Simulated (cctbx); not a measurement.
# What bonding does to the structure factors of ZrIr₃

ZrIr₃ (space group Pm3̄m, No. 221), with a = 3.970 Å. Static structure factors of the conventional cell, from a PBE density from GPAW (a 450 eV cutoff and 6 × 6 × 6 k-points), are set against those of free spherical atoms at the same places. The cell and the atoms were relaxed with PBE first.

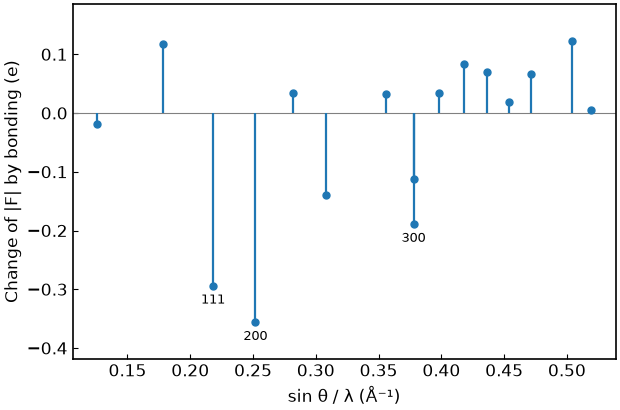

Among the reflections shown the largest change is on 200: |F| goes from 212.55 to 212.19 e, a change of −0.2 %.

| reflection | d (Å) | free atoms (e) | crystal (e) | change (e) |
| --- | --- | --- | --- | --- |
| 100 | 3.970 | 35.96 | 35.94 | −0.018 |
| 110 | 2.807 | 34.48 | 34.60 | 0.117 |
| 111 | 2.292 | 221.66 | 221.37 | −0.294 |
| 200 | 1.985 | 212.55 | 212.19 | −0.356 |
| 210 | 1.776 | 31.17 | 31.20 | 0.034 |
| 211 | 1.621 | 30.34 | 30.20 | −0.140 |
| 220 | 1.404 | 186.92 | 186.95 | 0.032 |
| 221 | 1.323 | 28.26 | 28.15 | −0.112 |

Whether ZrIr₃ takes this structure at room conditions isn't tested here.

Unless a measurement is named, the values are calculated.

Measured cost of this study's runs, whether or not they are used above (ZrIr3), on shared hosts:

| program | run | level | atoms | k-mesh | cutoff | hardware | wall time |
| --- | --- | --- | --- | --- | --- | --- | --- |
| GPAW | SCF and density | PBE | 4 | 6×6×6 | 450 eV | 4 MPI ranks of Arm Neoverse N1 | 20 s |
| cctbx | structure factors | – | – | – | – | 1 thread of Arm Neoverse N1 | 0.51 s |

Each time is that of one step. Some steps read the files of earlier runs, which need not all be listed here.
